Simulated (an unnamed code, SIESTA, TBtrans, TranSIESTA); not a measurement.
# Green-function transport: 2 layers of CaO(001) between Li(100) leads (relaxed at zero bias, lead layers held), part 5 of 5

A study of how the conductance of 2 layers of CaO(001) between Li(100) leads (relaxed at zero bias, lead layers held) changes with the level of theory. The current runs along the third cell vector; the first and last atoms are layers of the leads.

SIESTA 5.4.2, the unnamed code, TranSIESTA 5.4.2 and TBtrans 5.4.2; PBE, numerical atomic orbitals (DZP), PseudoDojo norm-conserving files converted to PSML; other levels are named step by step (the session's first sound run).

So far, transmission at the Fermi level: step 3 (the same cell by plane waves, PBE) 0.0755; step 6 (TBtrans, PBE PseudoDojo norm-conserving, case PBE, DZP) 0.0236; step 8 (TBtrans, PBE PseudoDojo norm-conserving, case basis SZ) 0.0853; step 10 (TBtrans, PBE PseudoDojo norm-conserving, case basis TZP) 0.0248; step 12 (TBtrans, LDA PseudoDojo norm-conserving, case functional LDA) 0.0281.

## 14. T(E) at 0 V, case basis DZ

This step: PBE, numerical atomic orbitals (DZ), PseudoDojo norm-conserving files converted to PSML; open system by non-equilibrium Green functions (TBtrans 5.4.2).

The input, TBT.fdf:

```
TS.Voltage 0 eV
%block TBT.k
  14 0 0 0.0
  0 14 0 0.0
  0 0 1 0.0
%endblock TBT.k
%block TBT.Contour.line
  from -1.02 eV to 1.02 eV
  delta 0.04 eV
  method mid-rule
%endblock TBT.Contour.line
TBT.T.Bulk true
TBT.DOS.Gf true
TBT.T.Eig 0
TBT.Elecs.Eta 0.0001 eV
%include DEV.fdf
```

On the command line:

```console
> OMP_NUM_THREADS=1 mpirun -n 4 tbtrans TBT.fdf > dz.tbt0.out
```

Log:

```text
[set-up: chosen lines alone; mixer, timer, moment and ruler lines and repeats of a warning are left out throughout]
                           *  WELCOME TO TBtrans  *
reinit: Reading from file TBT.fdf
reinit: System Label: DEV
tbt: Number of transport k-points = 100
tbt: Electronic temperature (reference)             =  300.0000 K
tbt: No applied bias
tbt:           >> Electrodes <<
tbt: >> Left
tbt:   Chemical shift                               =    0.000000 eV
tbt:   Electronic temperature                       =  300.000000 K
[...]
Overlap          :  S(11,1274)|@R=2 =  0.141E-05
 Right principal cell is extending out with 4 elements:
    Atom 1 connects with atom 4
    Orbital 2 connects with orbital 11
    Hamiltonian value: |H(2,1775)|@R=-2 =  0.505E-03 eV
    Overlap          :  S(2,1775)|@R=-2 =  0.141E-05
Region (8): [A]-device
  [ 5 -- 12 ]
  [ 1 -- 4 ]
  [ 13 -- 16 ]
Region (2): [TRI] device region
tbt: Estimated file size of DEV.TBT.nc: 1.310 MB
[...]
Currents (ensure entire Fermi function window):
Left -> Right, V [V] / I [A]:  0.00000     V /  0.00000     A
Left -> Right, V [V] / P [W]:  0.00000     V /  0.00000     W
```

One spin. Table of transmission by energy, zero at the Fermi level:

| energy (eV) | transmission |
| --- | --- |
| -1.000 | 0.0402 |
| -0.880 | 0.0453 |
| -0.760 | 0.0501 |
| -0.640 | 0.0536 |
| -0.520 | 0.0576 |
| -0.400 | 0.0612 |
| -0.280 | 0.0638 |
| -0.160 | 0.0693 |
| -0.040 | 0.0706 |
| 0.000 | 0.0721 |
| 0.040 | 0.0719 |
| 0.160 | 0.0735 |
| 0.240 | 0.0923 |
| 0.280 | 0.0758 |
| 0.400 | 0.0803 |
| 0.520 | 0.0837 |
| 0.640 | 0.0889 |
| 0.760 | 0.0930 |
| 0.880 | 0.0967 |
| 1.000 | 0.100 |

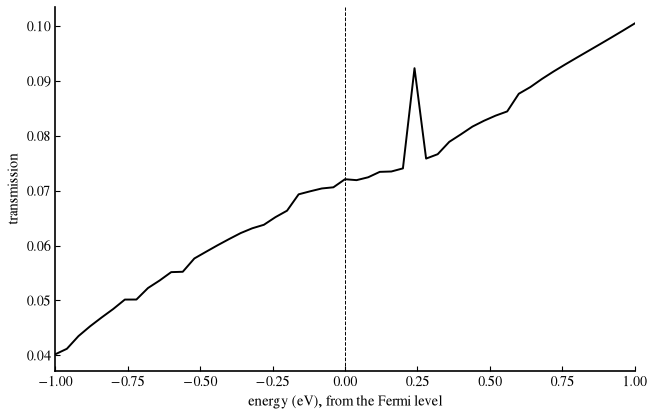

Transmission, plotted against energy.

The conductance is 0.0716 G0, 3.0 times that of the case PBE, DZP. Per area that is a resistance of 0.0213 Ω µm², or 20.1 fΩ m² once the contact resistance of the lead's 1.213 channels (thermal mean) is taken off.

## 15. Levels compared

This step: transmission of one junction over levels of basis, functional and code, with cost (SIESTA post-processed).

The levels are set side by side. They share one geometry, unless a row names other leads, so they differ by the settings that each row names.

Times from shared hosts. Ladder, by row:

| level | program | T at E_F, sum over listed spins | conductance (G0) | r.m.s. of T(E) from the first row | core-minutes, all zero-bias steps |
| --- | --- | --- | --- | --- | --- |
| plane waves | unnamed code | 0.07551 | - | 0 | 4.54 |
| PBE, DZP | TBtrans | 0.02356 | 0.02356 | 0.134 | - |
| basis SZ | TBtrans | 0.08526 | 0.08576 | 0.09244 | - |
| basis TZP | TBtrans | 0.0248 | 0.02482 | 0.133 | - |
| functional LDA | TBtrans | 0.02815 | 0.02816 | 0.1287 | - |
| basis DZ | TBtrans | 0.07208 | 0.07159 | 0.09902 | - |

1e-10 stands for smaller values and for energies where a level's lead has no channel. Table of transmission by energy, zero at the Fermi level:

| energy (eV) | plane waves | PBE, DZP | basis SZ | basis TZP | functional LDA | basis DZ |
| --- | --- | --- | --- | --- | --- | --- |
| -1.000 | 0.0357 | 0.0139 | 0.0522 | 0.0155 | 0.0159 | 0.0402 |
| -0.800 | 0.0388 | 0.0148 | 0.0598 | 0.0164 | 0.0170 | 0.0484 |
| -0.600 | 0.0434 | 0.0162 | 0.0675 | 0.0177 | 0.0188 | 0.0551 |
| -0.400 | 0.0491 | 0.0181 | 0.0741 | 0.0195 | 0.0212 | 0.0612 |
| -0.200 | 0.0583 | 0.0205 | 0.0802 | 0.0218 | 0.0243 | 0.0663 |
| 0.000 | 0.0755 | 0.0236 | 0.0853 | 0.0248 | 0.0281 | 0.0721 |
| 0.200 | 0.120 | 0.0271 | 0.0903 | 0.0283 | 0.0326 | 0.0741 |
| 0.400 | 0.204 | 0.0314 | 0.0948 | 0.0324 | 0.0378 | 0.0803 |
| 0.600 | 0.230 | 0.0354 | 0.100 | 0.0366 | 0.0428 | 0.0877 |
| 0.800 | 0.275 | 0.0404 | 0.106 | 0.0416 | 0.0494 | 0.0942 |
| 1.000 | 0.313 | 0.0444 | 0.113 | 0.0457 | 0.0542 | 0.100 |

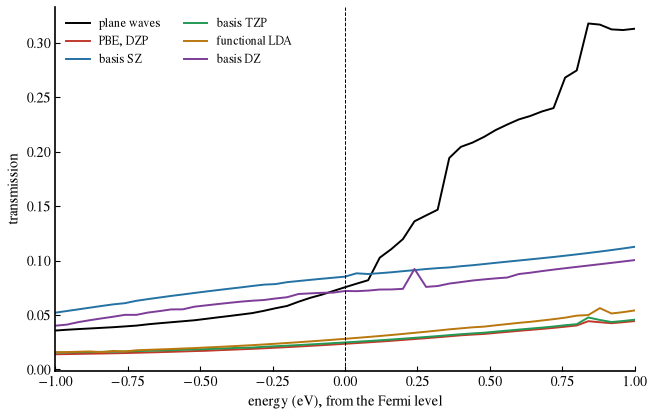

Transmission, plotted against energy.

## 16. What came out

```json
{"conductance, PBE, DZP": "0.0236 G₀", "conductance, basis SZ": "0.0858 G₀", "conductance, basis TZP": "0.0248 G₀", "conductance, functional LDA": "0.0282 G₀", "conductance, basis DZ": "0.0716 G₀", "largest force component left on a free atom in the relaxation shown, at its settings": "0.0326 eV/Å"}
```

**Reading.** The conductance is 0.0236 G0 by PBE, DZP and spans 0.0236 (PBE, DZP) to 0.0858 G0 (basis SZ) over the 5 levels of the ladder counted here; side tests aren't counted. So the choice decides the result. In the case PBE, DZP the junction passes 1.9 % of what the lead's channels allow. Plane waves give T(E_F) = 0.0755 against 0.0236 by PBE, DZP, a ratio of 0.31; the plane-wave run is a periodic cell with wider smearing, so basis and boundary both enter. The transverse mesh and the energy step were not refined, so the conductance is not shown to be converged. TranSIESTA warns that the electrodes have fewer than the 20 k-points along the current that it recommends. The plane-wave run warns that its end layers differ from a bulk lead by over 25 meV. The barrier is strained to the lead's lattice, with one termination and registry; semilocal functionals give it too small a gap. Of the session's 21 records, 7 are not shown: repeated electrode runs and relaxations, cycles of the same form as earlier ones, some side tests of settings, or summaries that rest on unsound runs.

[Logs are printed without paths, hosts, clocks, repeated set-up lines and the standing remarks that a program may print on its own settings, such as how far it seeks lower states.]

[Hosts, paths, dates, database ids (printed as entryN), source tags and the programs' standing remarks are cut or masked in the printed files.]

[The hand estimate by Mott's formula is printed only where it lies within 25 % of the full integral.]
